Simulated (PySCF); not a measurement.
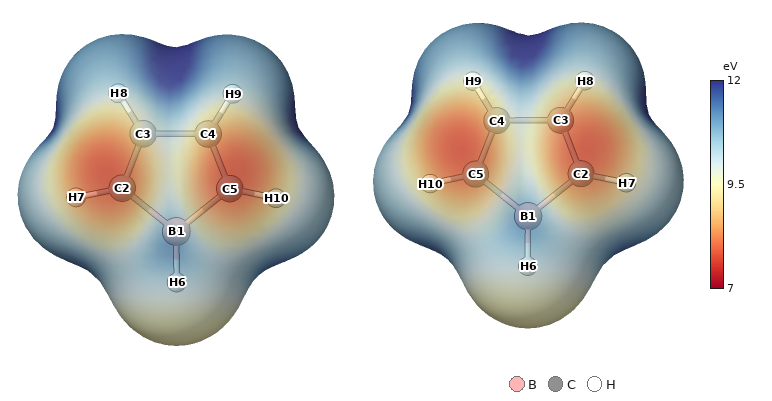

Figure. C₄H₅B, SMILES `B1C=CC=C1`. Average local ionisation energy on the surface of electron density 0.001 a.u. (back view left, front view right).

Level of theory: r2SCAN/aug-cc-pVDZ (PySCF), at a geometry from GFN2-xTB. This is a single-reference result, which may miss multireference character in this system. No frequency check shows the geometry to be a minimum.

The calculation's input:

```python
import numpy as np
from pyscf import gto, scf, dft
from pyscf.scf import atom_ks, atom_hf
from scipy.linalg import block_diag

def solve(mol, dm0=None, hcore=None):
    mf = (dft.UKS if mol.spin else dft.RKS)(mol, xc='r2scan')
    mf.grids.level = 3
    mf = mf.density_fit(auxbasis='def2-universal-jkfit')
    mf.conv_tol, mf.max_cycle = 1e-8, 80
    if hcore is not None:
        mf.get_hcore = lambda *args: hcore
    mf.kernel(dm0)
    if not mf.converged:
        mf = mf.newton().run(mf.mo_coeff, mf.mo_occ, max_cycle=30)
    assert mf.converged, 'SCF not converged'
    return mf

mol = gto.M(atom='''
B      0.00333     1.33151     0.00000
C     -1.22878     0.34843     0.00000
C     -0.74571    -0.89763     0.00000
C      0.74181    -0.90055     0.00000
C      1.22977     0.34359     0.00000
H      0.00639     2.49649     0.00000
H     -2.28465     0.56613     0.00000
H     -1.31012    -1.81760     0.00000
H      1.30261    -1.82273     0.00000
H      2.28649     0.55714     0.00000
''', basis='aug-cc-pvdz', charge=0, spin=0, verbose=4)
mf = solve(mol)
mf.analyze()
# spherically averaged free atoms, for the promolecule
atm = atom_ks.get_atm_nrks(mol, xc='r2scan')
pro = block_diag(*[(atm[a[0]][2] * atm[a[0]][3]) @ atm[a[0]][2].T for a in mol._atom])
np.savez('result.npz', e=mf.e_tot, c=mf.mo_coeff, occ=mf.mo_occ, eps=mf.mo_energy, pro=pro, dip=mf.dip_moment(verbose=0), s2=mf.spin_square()[0])
```

Command:

```sh
OMP_NUM_THREADS=1 python input.py
```

The run took 55 s on 1 thread of Intel(R) Xeon(R) Platinum 8259CL CPU @ 2.50GHz (Skylake/Cascade Lake), with other jobs on the host, peak memory 0.63 GiB.

Partitions, critical points and surface values were worked out afterwards from this run's density.

### Locate the minima of the map.

The lowest value is 7.8 eV, off the C2–C3 bond (2.2 to 2.3 Å from its atoms), and at like points elsewhere. Further minima include 9.3 eV, 1.4 Å from H6. For comparison, the highest occupied orbital lies at −5.7 eV.
